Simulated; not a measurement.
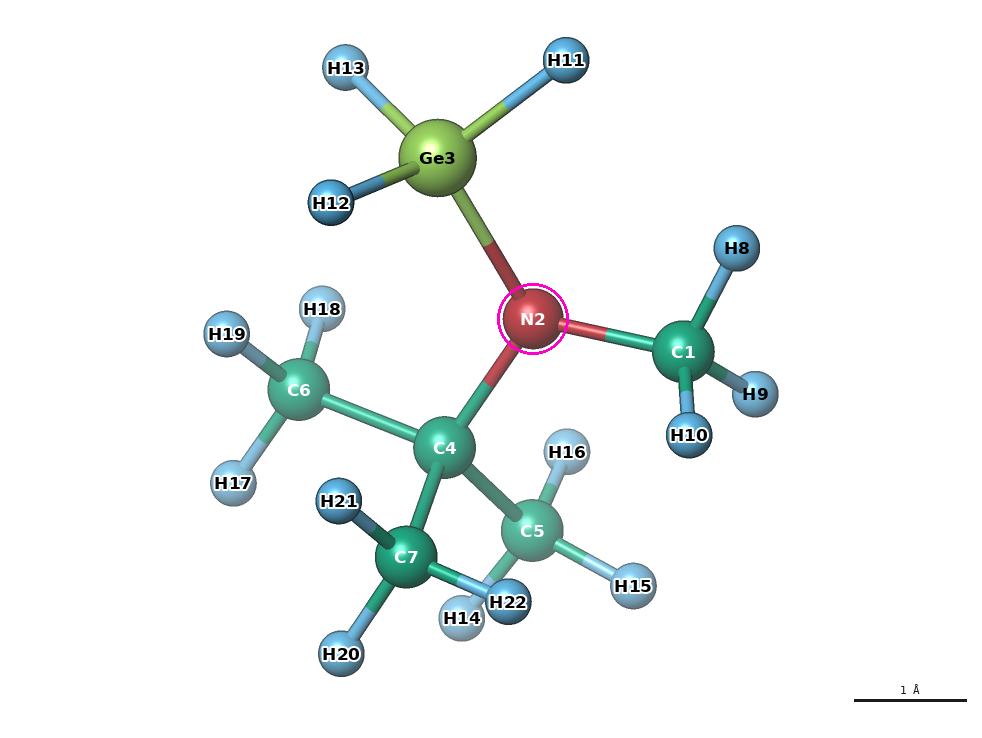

Orthographic view. Atoms fade into the background with distance from the viewer. Computed geometry: PBE-D4/def2-SVP optimisation. No frequency run is at hand to confirm it as a minimum.

Name the neighbours of the circled atom.

Answer. The circled atom is N2; it is bonded to C1, Ge3, C4.

Which two atoms are farthest apart in space?

Answer. H11 and H14, 6.13 Å.

What is the shortest path along bonds from the circled atom to H16?

Answer. N2–C4–C5–H16, 3 bonds; through space the two are 2.68 Å apart.

Which atom is nearest the viewer?

Answer. H12, 2.1 Å in front of the mean position.

The run behind this (22 atoms in its input) took 81 s on one NVIDIA H100 GPU, with 5 threads of AMD EPYC 7R13. The host and GPU were shared with other jobs. The program was a development build.
